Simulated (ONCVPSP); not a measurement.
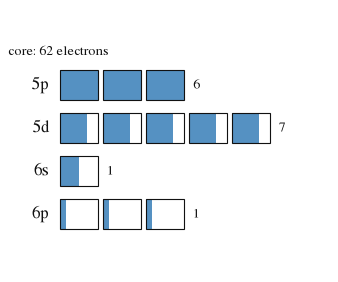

**Figure 1.** The valence shells of the reference configuration: a box for each of the 2l + 1 orbitals, shaded by the share of the shell that is filled, with the electron count at the right.

## Pseudopotential generation for Ir

- system: iridium (Ir, Z = 77), core [Kr] 4d10 4f14 5s2, reference valence 5p6 5d7 6s1 6p1, valence charge 15.
- method: ONCV potential, PBE, scalar-relativistic, made with ONCVPSP 4.0.1

## The input
```
# ATOM AND REFERENCE CONFIGURATION
# atsym  z   nc   nv     iexc    psfile
  Ir 77.00   11    4        4      upf
#
#   n    l    f
    1    0    2.00
    2    0    2.00
    2    1    6.00
    3    0    2.00
    3    1    6.00
    3    2   10.00
    4    0    2.00
    4    1    6.00
    4    2   10.00
    4    3   14.00
    5    0    2.00
    5    1    6.00
    5    2    7.00
    6    0    1.00
    6    1    1.00
#
# PSEUDOPOTENTIAL AND OPTIMIZATION
# lmax
    2
#
#   l,   rc,      ep,       ncon, nbas, qcut
    0    2.45    0.00    4    8    2.70
    1    1.75    0.00    4    7    6.50
    2    1.40    0.00    5    8    6.80
#
# LOCAL POTENTIAL
# lloc, lpopt,  rc(5),   dvloc0
    4    5    1.20    1.00
#
# VANDERBILT-KLEINMAN-BYLANDER PROJECTORs
# l, nproj, debl
    0    2    2.90
    1    2    3.50
    2    2    4.00
#
# MODEL CORE CHARGE
# icmod, fcfact, rcfact
    3    2.25    1.75
#
# LOG DERIVATIVE ANALYSIS
# epsh1, epsh2, depsh
   -4.00    5.00    0.02
#
# OUTPUT GRID
# rlmax, drl
    6.00    0.01
#
# TEST CONFIGURATIONS
# ncnf
    4
# nvcnf
#   n    l    f
    4
    5    1    6.00
    5    2    7.00
    6    0    2.00
    6    1    0.00
#
    4
    5    1    6.00
    5    2    7.00
    6    0    1.00
    6    1    0.00
#
    4
    5    1    6.00
    5    2    7.00
    6    0    0.00
    6    1    0.00
#
    4
    5    1    6.00
    5    2    7.00
    6    0    0.00
    6    1    2.00
#
```

Launched with:
```bash
oncvpsp.x < Ir.dat > Ir.out
```

## Log (extracts)
```
ONCVPSP  (Optimized Norm-Conservinng Vanderbilt PSeudopotential)
scalar-relativistic version 4.0.1

#   n    l    f        energy (Ha)
    1    0    2.00    -2.7981184E+03
    2    0    2.00    -4.8953495E+02
    2    1    6.00    -4.2523071E+02
    3    0    2.00    -1.1455234E+02
    3    1    6.00    -9.5753090E+01
    3    2   10.00    -7.5079695E+01
    4    0    2.00    -2.4493040E+01
    4    1    6.00    -1.8328791E+01
    4    2   10.00    -1.0763183E+01
    4    3   14.00    -2.3551174E+00
    5    0    2.00    -3.6711067E+00
    5    1    6.00    -2.0807687E+00
    5    2    7.00    -3.2833728E-01
    6    0    1.00    -2.8051405E-01
    6    1    1.00    -7.7597621E-02

Reference configufation results
  iterations    30
  all-electron total energy (Ha)   -1.78273542D+04

Begin loop to  construct optimized pseudo wave functions
and semi-local pseudopoentials for all angular momenta

   Wellstate for l =  0  n =  8
     eigenvalue =   2.6195
     asymptotic potential =   3.1195
     half-point radius =  3.8599

Calculating optimized projector #   1

 for l=   0

    Fraction of norm inside rc  0.399249
    Optimizing pswf for qcut=   2.69 a_B^-1,  ecut=   3.63 Ha
    Residual kinetic energy error=  2.13D-03 Ha

    Energy error per electron        Cutoff
         Ha          eV             Ha
         0.01000     0.27211        2.60
         0.00100     0.02721        5.30
         0.00010     0.00272       24.32
         0.00001     0.00027       29.49

Calculating optimized projector #   2

 for l=   0

    Fraction of norm inside rc  0.163694
    Optimizing pswf for qcut=   2.69 a_B^-1,  ecut=   3.63 Ha
    Residual kinetic energy error=  2.58D-01 Ha

    Energy error per electron        Cutoff
         Ha          eV             Ha
         0.01000     0.27211       10.74
         0.00100     0.02721       33.48
         0.00010     0.00272       39.07
         0.00001     0.00027       44.43

Calculating optimized projector #   1

 for l=   1

    Fraction of norm inside rc  0.930856
    Optimizing pswf for qcut=   6.51 a_B^-1,  ecut=  21.17 Ha
    Residual kinetic energy error=  7.58D-06 Ha

    Energy error per electron        Cutoff
         Ha          eV             Ha
         0.01000     0.27211       10.82
         0.00100     0.02721       13.51
         0.00010     0.00272       15.83
         0.00001     0.00027       18.04

Calculating optimized projector #   2

 for l=   1

    Fraction of norm inside rc  0.028037
    Optimizing pswf for qcut=   6.51 a_B^-1,  ecut=  21.17 Ha
    Residual kinetic energy error=  1.20D-05 Ha

    Energy error per electron        Cutoff
         Ha          eV             Ha
         0.01000     0.27211        7.38
         0.00100     0.02721       10.55
         0.00010     0.00272       13.27
         0.00001     0.00027       22.25

   Wellstate for l =  2  n =  7
     eigenvalue =   3.6717
     asymptotic potential =   4.1717
     half-point radius =  2.8827

Calculating optimized projector #   1

 for l=   2

    Fraction of norm inside rc  0.396044
    Optimizing pswf for qcut=   6.79 a_B^-1,  ecut=  23.06 Ha
    Residual kinetic energy error=  2.88D-04 Ha

    Energy error per electron        Cutoff
         Ha          eV             Ha
         0.01000     0.27211       13.56
         0.00100     0.02721       17.50
         0.00010     0.00272       53.95
         0.00001     0.00027      105.48

Calculating optimized projector #   2

 for l=   2

    Fraction of norm inside rc  0.084691
    Optimizing pswf for qcut=   6.79 a_B^-1,  ecut=  23.06 Ha
    Residual kinetic energy error=  4.72D-04 Ha

    Energy error per electron        Cutoff
         Ha          eV             Ha
         0.01000     0.27211       15.46
         0.00100     0.02721       20.32
         0.00010     0.00272      126.59
         0.00001     0.00027      152.39

Construct Vanderbilt / Kleinmman-Bylander projectors

B matrix Hermiticity error, ll=   0
   1   2   -1.9848E-04

  Orthonormal projector coefficients  1.0921E+01  1.5279E+00

B matrix Hermiticity error, ll=   1
   1   2    1.7740E-04

  Orthonormal projector coefficients  7.1408E+00  1.1246E+00

B matrix Hermiticity error, ll=   2
   1   2   -5.2996E-04

  Orthonormal projector coefficients  5.7239E+00  1.2390E+00

Model core correction analysis
  based on d2Exc/dn_idn_j

d2excae - all-electron derivatives

   -2.527862D-02   -1.602141D-02   -2.626813D-03   -8.256263D-04
   -1.602143D-02   -1.832947D-02   -1.110317D-02   -4.559347D-03
   -2.626496D-03   -1.110208D-02   -2.468407D-02   -1.805040D-02
   -8.255231D-04   -4.557531D-03   -1.804794D-02   -2.550090D-02

d2excps - pseudofunction derivatives with no core correction

   -3.703568D-02   -1.973480D-02   -3.146979D-03   -1.351241D-03
   -1.973515D-02   -2.022235D-02   -1.195911D-02   -4.698304D-03
   -3.146679D-03   -1.195796D-02   -2.479489D-02   -1.805850D-02
   -1.351205D-03   -4.696477D-03   -1.805610D-02   -2.554979D-02

rms 2nd derivative error    3.278764E-03

rmatch, rhocmatch    0.9321   11.1246

Teter function model core charge with specified parameters

d2excps - pseudofunction derivatives with core correction

   -2.430936D-02   -1.460727D-02   -2.813072D-03   -9.327823D-04
   -1.460726D-02   -1.687191D-02   -1.141264D-02   -4.565599D-03
   -2.812812D-03   -1.141169D-02   -2.434128D-02   -1.793348D-02
   -9.326844D-04   -4.563770D-03   -1.793091D-02   -2.547697D-02

rms 2nd derivative error    6.843401E-04

Pseudoatom total energy  -76.706083

Diagnostic tests using Vanderbilt-Kleinman-Bylander pseudopotentials
  1 or more projectors used as specified by nproj input data

   l    rcore       rmatch      e in        delta e   norm test  slope test

   0   2.4566534   2.5312427  -0.2805141  -0.0000009   1.0000281   1.0000422
   0   2.4566534   2.5312427   2.6194859   0.0000399   1.0002782   1.0002782

   1   1.7573447   1.8107015  -2.0807687   0.0000006   1.0001896   1.0001911
   1   1.7573447   1.8107015  -0.0775976   0.0000030   1.0000514   1.0000430

   2   1.4000183   1.4425258  -0.3283373   0.0000097   1.0000966   1.0001296
   2   1.4000183   1.4425258   3.6716627   0.0000327   1.0005559   1.0005559

 Testing for bound ghosts
   n   l    E NL Schr. Eq   E Basis Diag.   E Cutoff

       0                       -3.852191     43.22  WARNING - GHOST(-)
   1   0       -0.280515       -0.278996     43.22

   2   1       -2.080768       -2.080767     72.63
   3   1       -0.077595        0.020281     72.63

   3   2       -0.328328       -0.316249    175.27

 Testing for highly-localized positive-energy ghosts
       l    <radius>/rc     E Basis Diag.   E Cutoff

       0        0.796278        4.413711     43.22  WARNING - GHOST(+)

Test configuration 0

   n   l     f        eae           eps        diff
   1   0  2.0000-2798.11844916
   2   0  2.0000 -489.53495292
   2   1  6.0000 -425.23071410
   3   0  2.0000 -114.55234372
   3   1  6.0000  -95.75309037
   3   2 10.0000  -75.07969452
   4   0  2.0000  -24.49303983
   4   1  6.0000  -18.32879143
   4   2 10.0000  -10.76318259
   4   3 14.0000   -2.35511737
   5   0  2.0000   -3.67110672
   5   1  6.0000   -2.08076871   -2.08076809    6.20D-07
   5   2  7.0000   -0.32833728   -0.32832755    9.73D-06
   6   0  1.0000   -0.28051405   -0.28051495   -8.95D-07
   6   1  1.0000   -0.07759762   -0.07759463    2.99D-06

    Total energies and differences
      AE_ref= -1.78273542D+04  AE_tst= -1.78273542D+04  dif=  0.00D+00
      PS_ref= -7.67060827D+01  PS_tst= -7.67060827D+01  dif= -1.42D-14
      PSP excitation error=  1.42D-14

Test configuration 1

   n   l     f        eae           eps        diff
   1   0  2.0000-2798.04809588
   2   0  2.0000 -489.46589911
   2   1  6.0000 -425.16167727
   3   0  2.0000 -114.48286607
   3   1  6.0000  -95.68361679
   3   2 10.0000  -75.01033426
   4   0  2.0000  -24.42333224
   4   1  6.0000  -18.25911217
   4   2 10.0000  -10.69358011
   4   3 14.0000   -2.28550074
   5   0  2.0000   -3.60091853
   5   1  6.0000   -2.01014307   -2.01337332   -3.23D-03
   5   2  7.0000   -0.26266829   -0.26320785   -5.40D-04
   6   0  2.0000   -0.23267220   -0.23213057    5.42D-04

    Total energies and differences
      AE_ref= -1.78273542D+04  AE_tst= -1.78275495D+04  dif= -1.95D-01
      PS_ref= -7.67060827D+01  PS_tst= -7.69011786D+01  dif= -1.95D-01
      PSP excitation error= -2.55D-04

Test configuration 2

   n   l     f        eae           eps        diff
   1   0  2.0000-2798.35470907
   2   0  2.0000 -489.77016094
   2   1  6.0000 -425.46599407
   3   0  2.0000 -114.78754322
   3   1  6.0000  -95.98829847
   3   2 10.0000  -75.31483082
   4   0  2.0000  -24.72827796
   4   1  6.0000  -18.56402584
   4   2 10.0000  -10.99838306
   4   3 14.0000   -2.59031417
   5   0  2.0000   -3.90655020
   5   1  6.0000   -2.31690693   -2.31733576   -4.29D-04
   5   2  7.0000   -0.56312981   -0.56307187    5.79D-05
   6   0  1.0000   -0.49856597   -0.49864557   -7.96D-05

    Total energies and differences
      AE_ref= -1.78273542D+04  AE_tst= -1.78271865D+04  dif=  1.68D-01
      PS_ref= -7.67060827D+01  PS_tst= -7.65382615D+01  dif=  1.68D-01
      PSP excitation error= -9.54D-05

Test configuration 3

   n   l     f        eae           eps        diff
   1   0  2.0000-2798.70196854
   2   0  2.0000 -490.11424978
   2   1  6.0000 -425.81016652
   3   0  2.0000 -115.13187023
   3   1  6.0000  -96.33263159
   3   2 10.0000  -75.65896240
   4   0  2.0000  -25.07279106
   4   1  6.0000  -18.90848291
   4   2 10.0000  -11.34267453
   4   3 14.0000   -2.93449682
   5   0  2.0000   -4.25079574
   5   1  6.0000   -2.66153524   -2.65874907    2.79D-03
   5   2  7.0000   -0.89701874   -0.89669914    3.20D-04

    Total energies and differences
      AE_ref= -1.78273542D+04  AE_tst= -1.78265445D+04  dif=  8.10D-01
      PS_ref= -7.67060827D+01  PS_tst= -7.58953024D+01  dif=  8.11D-01
      PSP excitation error= -1.08D-03

Test configuration 4

   n   l     f        eae           eps        diff
   1   0  2.0000-2798.17957629
   2   0  2.0000 -489.59485053
   2   1  6.0000 -425.29057863
   3   0  2.0000 -114.61268147
   3   1  6.0000  -95.81342180
   3   2 10.0000  -75.13991969
   4   0  2.0000  -24.55361062
   4   1  6.0000  -18.38933061
   4   2 10.0000  -10.82364211
   4   3 14.0000   -2.41557884
   5   0  2.0000   -3.73202168
   5   1  6.0000   -2.14187823   -2.13845525    3.42D-03
   5   2  7.0000   -0.38395129   -0.38356969    3.82D-04
   6   1  2.0000   -0.10381146   -0.10385079   -3.93D-05

    Total energies and differences
      AE_ref= -1.78273542D+04  AE_tst= -1.78271450D+04  dif=  2.09D-01
      PS_ref= -7.67060827D+01  PS_tst= -7.64964513D+01  dif=  2.10D-01
      PSP excitation error= -4.46D-04
```

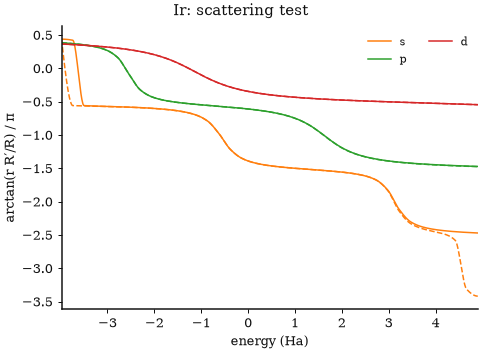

**Figure 2.** Unwrapped phase arctan(r R′/R) in units of π against energy, all-electron (solid) and pseudo (dashed); the pseudo phase is matched to the all-electron one at the reference energy. Here R(r) is the radial function. A near-vertical step is a level narrower than the spacing of the points behind the curves. Not drawn: f: not judged.

- Range over which the phases agree within 0.05 rad: s: between about -3.5 and 3.1 Ha; p: over the whole range drawn; d: over the whole range drawn.
- Ghost states: Going away from the reference energies, the phases part by more than π/2 in: s at about 4.5 Ha (above its reference energy, pseudo phase lower, at the flagged ghost); s at about -3.6 Ha (below its reference energy, pseudo phase lower, at the 5s core level, which only the all-electron atom has). Such a step is either a state that only one of the two atoms has or an ordinary level shifted in energy. The separate test gives: GHOST(-) flagged for s at -104.8 eV; GHOST(+) flagged for s at 120.1 eV.

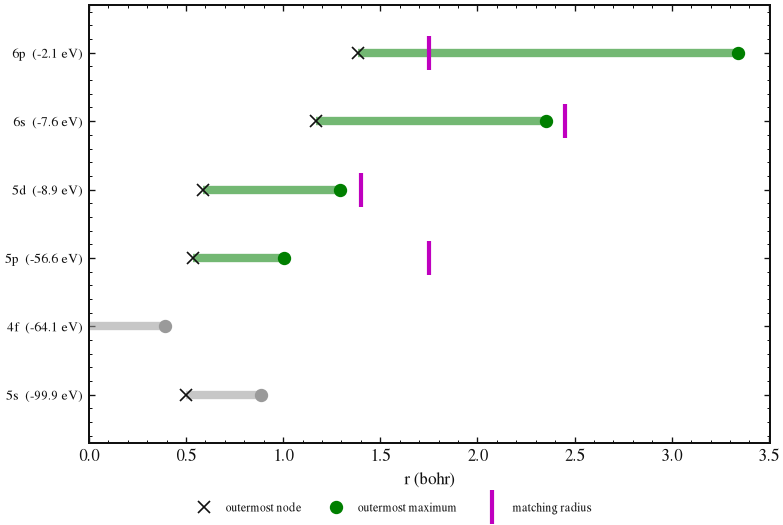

**Figure 3.** Outer shells of the all-electron reference atom: each bar runs from the outermost node (or the nucleus) to the outermost maximum of u(r); the tick is the radius chosen for the pseudo-wave. Shells without a tick have no pseudo-wave of their own. Levels, nodes and maxima are from ld1.x, scalar-relativistic.

- Radii against the shells: 5p: 1.75 bohr, outside the maximum; 5d: 1.40 bohr, outside the maximum; 6s: 2.45 bohr, outside the maximum; 6p: 1.75 bohr, between node and maximum.

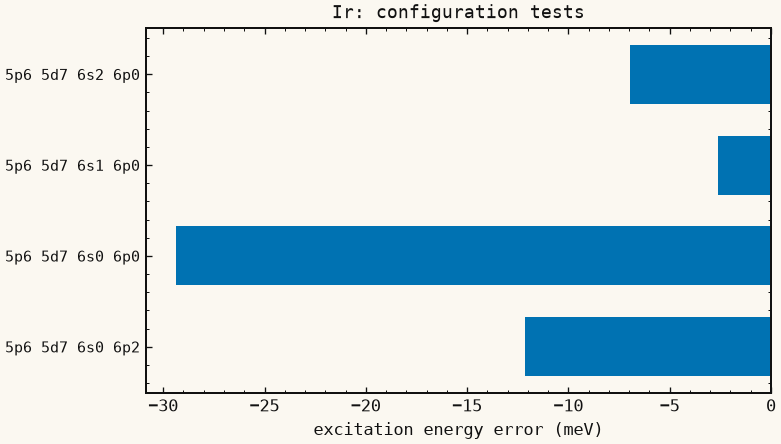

**Figure 4.** Errors, all-electron minus pseudo, of the energies of valence configurations relative to the unpolarised reference 5p6 5d7 6s1 6p1.

- Worst configuration: 5p6 5d7 6s0 6p0 (charge +2): the error is -29 meV on an all-electron energy of +22.03 eV relative to the reference, or 0.13 %.
- Errors in meV: 5p6 5d7 6s2 6p0: -6.9; 5p6 5d7 6s1 6p0: -2.6; 5p6 5d7 6s0 6p0: -29; 5p6 5d7 6s0 6p2: -12. The potential isn't sound: its ghost test gives GHOST(-) flagged for s at -104.8 eV; GHOST(+) flagged for s at 120.1 eV.

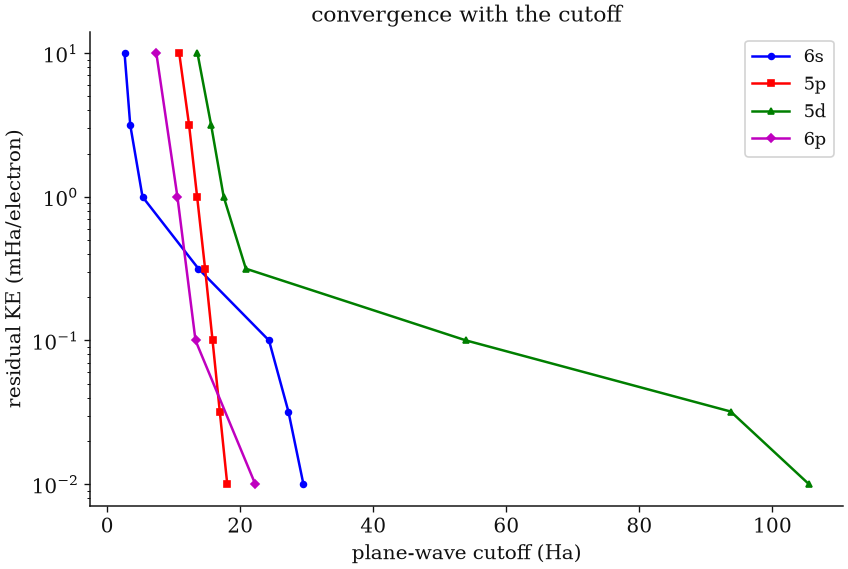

**Figure 5.** Residual kinetic energy of the pseudo-waves (the first of each channel, and further valence shells) beyond the plane-wave cutoff, as the generator prints it.

- Cutoffs for the occupied states: 18 Ha for 1 mHa and 54 Ha for 0.1 mHa per electron. The first is set by 5d.
- Hardest wave at 1 mHa per electron: 5d, with rc = 1.40 bohr and qcut = 6.8 1/bohr. The optimisation minimises, but can't always remove, the kinetic energy above qcut²/2 = 23.1 Ha, and a larger rc would as a rule soften the wave at some cost in transferability.
- Cutoffs for 1 mHa per electron: 5d: 18 Ha; 5p: 14 Ha; 6p: 11 Ha; 6s: 5.3 Ha.

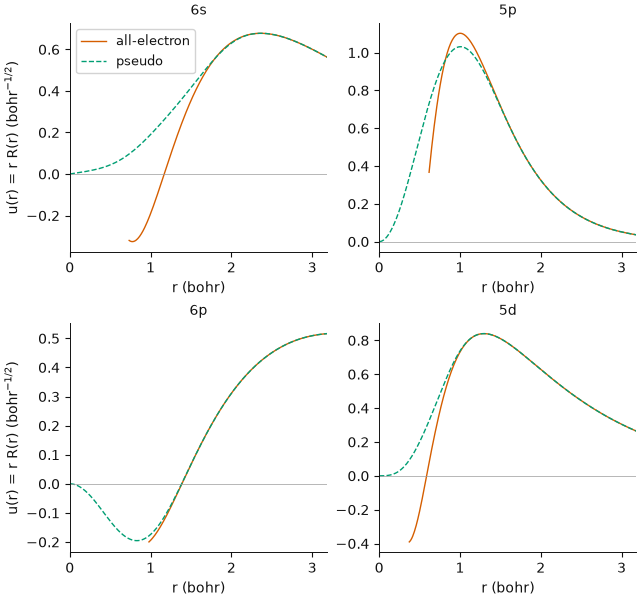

**Figure 6.** All-electron valence functions (solid) with their pseudo partners (dashed). The innermost oscillations of some all-electron curves aren't drawn. Reference configuration 5p6 5d7 6s1 6p1.

- Matching radii: 6s at 2.45 bohr; 5p at 1.75 bohr; 6p at 1.75 bohr; 5d at 1.40 bohr. The curves merge smoothly, so the plot gives these only roughly.
- Nodes of the pseudo-waves: 6s has no node; 5p has no node; 6p has a node at about 1.4 bohr; 5d has no node. A node in 6p is expected, since a lower shell of the same l is also in the valence and the two must stay orthogonal.
- Cutoffs needed: 18 Ha (loose) and 54 Ha (tight), as the cutoffs at which the residual kinetic energy of the hardest occupied pseudo-wave falls to 1 and 0.1 mHa per electron.

## Key numbers

- outcome: generated, with a ghost state
- cutoffs needed: 18 Ha and 54 Ha (the cutoffs at which the residual kinetic energy of the hardest occupied pseudo-wave falls to 1 and 0.1 mHa per electron)
- ghost test: GHOST(-) flagged for s at -104.8 eV; GHOST(+) flagged for s at 120.1 eV
- largest excitation error: -29 meV (all-electron minus pseudo) for 5p6 5d7 6s0 6p0, out of 4 test configurations
- rms error of d²Exc/dni dnj: 3.28 mHa without and 0.68 mHa with the model core
- range over which the phases arctan(r R′/R) at the test radius agree within 0.05 rad (a looser test near the poles than one of phase shifts): s: between about -3.5 and 3.1 Ha; p: over the whole range computed; d: over the whole range computed; f: not judged, local potential alone
- hardware: 1 CPU thread, shared host
- wall time: 5.5 s

## Remarks

The potential has a bound ghost state, so it can't be used as it stands.
